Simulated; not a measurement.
# How the atoms sit in BN

BN in the cubic space group Fm3̄m; a = 3.482 Å. The picture shows the structure after relaxing cell and atoms with PBEsol.

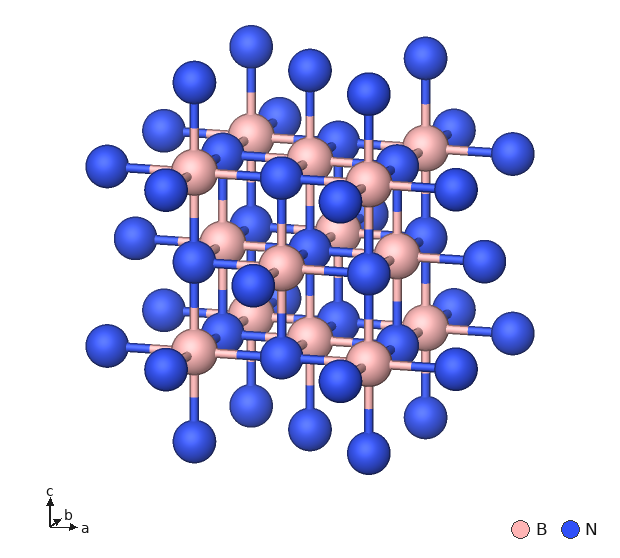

Atoms beyond the cell are drawn where they complete the neighbours of those inside.

## Questions

1. By how many N atoms is B surrounded, and in which shape?
2. And seen from N: to which atoms is it bound?
3. Which formula do these two numbers give?

## Answers

1. Six N, at the corners of a regular octahedron, 1.74 Å away.
2. To six B.
3. Each B has 6 bonds to N and each N has 6 to B, so there is 6/6 = 1 N for each B: BN.

This arrangement was built for the calculation; it isn't taken from a measured crystal.

Run time: 0.81 s on 4 threads of Intel Xeon Platinum 8375C at 2.90GHz (Ice Lake), shared host (cell relaxation, PBEsol, BN, 2 atoms, k-mesh 12×12×12, cutoff 420 eV).
